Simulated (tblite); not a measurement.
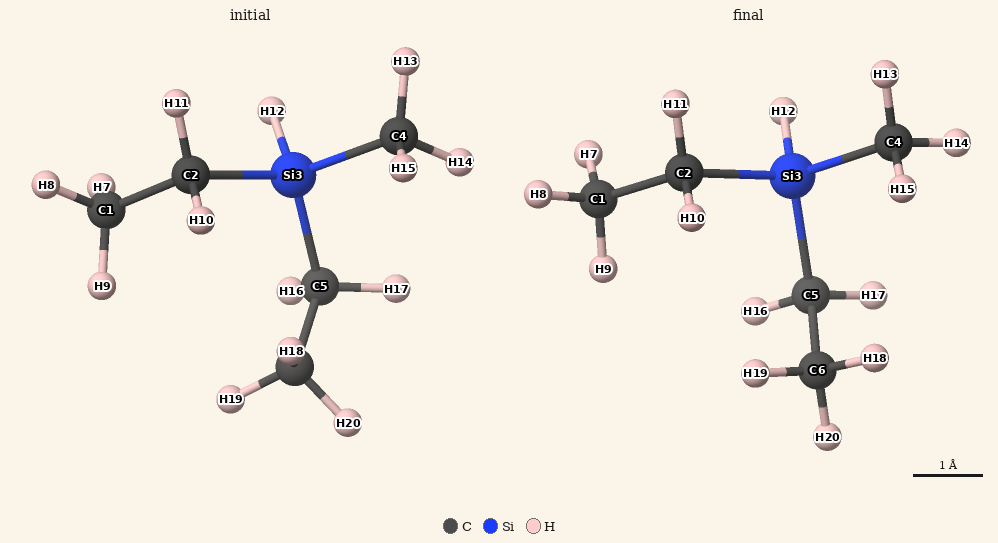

The structure of C5H14Si before (left) and after (right) a relaxation, at one scale.

Style: ball-and-stick. Shown at a tilt.

All numbers below come from GFN2-xTB geometry optimisation, gas phase (tblite 0.8.0). 

Q: Summarise the run.

A: H18 moves most after the best rigid fit: 1.27 Å. By element the largest moves are H 1.27 Å, C 0.39 Å, Si 0.07 Å. Among the contacts that change: Si3–C5 1.839 → 1.912 Å, C2–Si3 1.851 → 1.910 Å, C4–H15 1.130 → 1.086 Å, C5–C6 1.492 → 1.526 Å. Bond angles that change, for instance: H10–C2–H11 110.8° → 106.1°, C2–Si3–C4 113.1° → 108.8°, C2–Si3–H12 105.1° → 109.4°. Among other motions, groups turn about C5–C6 by about 35°, Si3–C5 by about 30°, Si3–C4 by about 25°. After 151 geometry steps the energy has fallen by 55.1 kJ/mol.

Cost: the GFN2-xTB geometry optimisation behind this (20 atoms in its input) needed 1.1 s of wall time on one thread of Arm Neoverse V1, with a peak memory of 0.18 GiB. The host was shared with other jobs, which can slow a run.
